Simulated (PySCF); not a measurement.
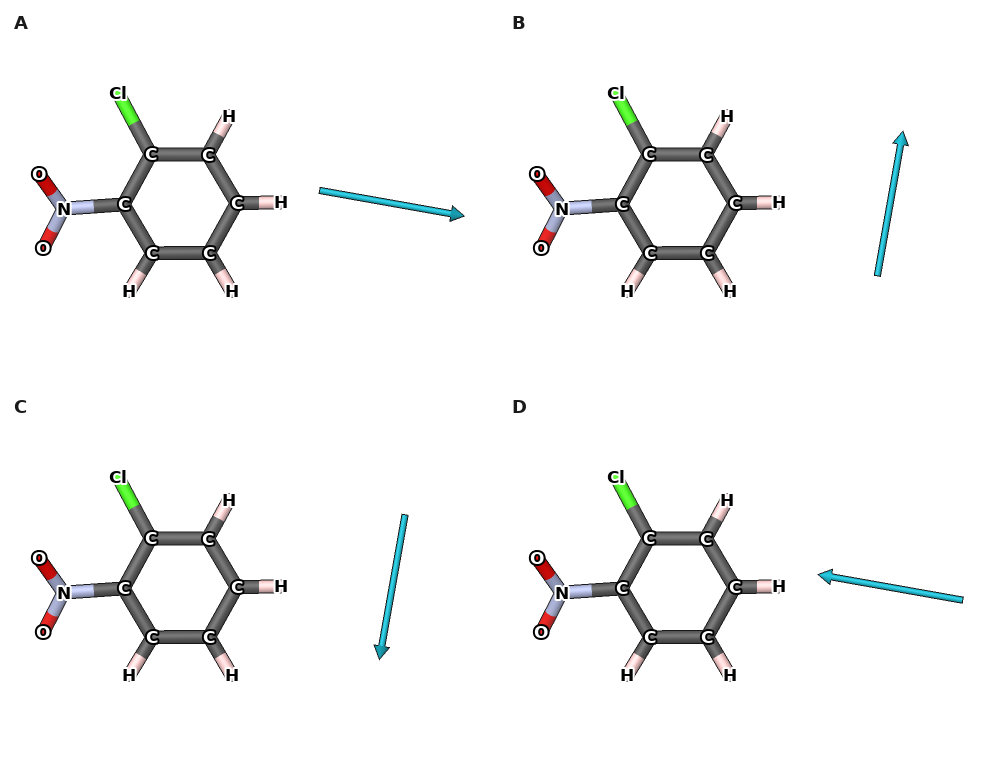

The same molecule four times, each with an arrow. Computed geometry: PBE0-D3(BJ)/def2-TZVP optimisation. No frequency run is at hand to confirm it as a minimum. Level of theory: ωB97X-D/pcSseg-2 in chloroform (IEF-PCM) (PySCF 2.14.0).

> Which arrow points along the dipole moment, from the negative to the positive end?

A. The dipole moment is 6.14 D.

Run time: the wB97X-D/pcSseg-2 NMR shielding run behind this (14 atoms in its input) took 80 s of wall time on 2 threads of AMD EPYC 7R13, with a peak memory of 2.9 GiB. The host was shared with other jobs, which can slow a run.
